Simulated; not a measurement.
# Layer-resolved density of states of Cu(311)

The density of states of Cu(311), projected onto the atoms of each layer (LDA, 24 × 14 k-points in the plane). Symbols along the top name the layers, the dashed line is the Fermi level. The brightest or darkest 1 % of values share one colour.

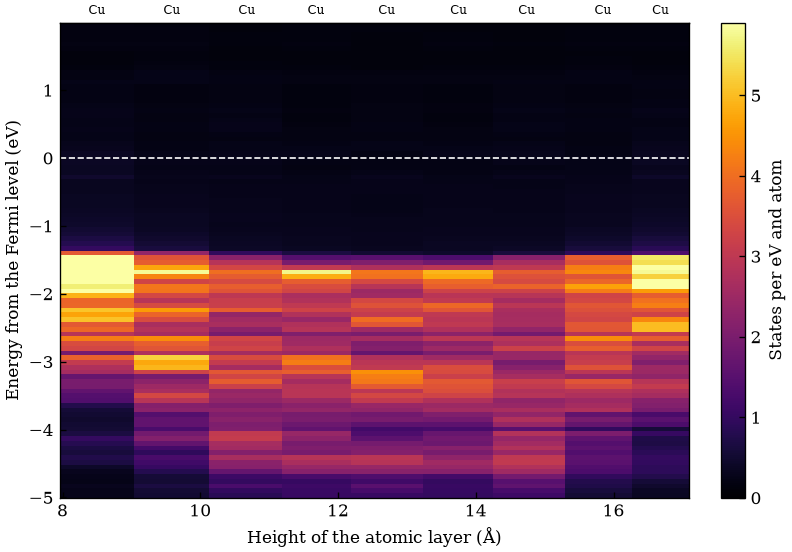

Within 1 eV of the Fermi level the lowest layer holds 0.32 states per eV and atom, the topmost 0.30 and the middle one 0.23. Near the lower face the layers keep the bulk's spacing, near the upper one they are relaxed. Only some of the empty bands were computed, so the map stops below the last of them and may lack states near its top.

Run time: 8 min on 4 threads of Arm Neoverse N1, shared host (SCF and DOS, LDA, Cu, 9 atoms, k-mesh 24×14×1, cutoff 420 eV).
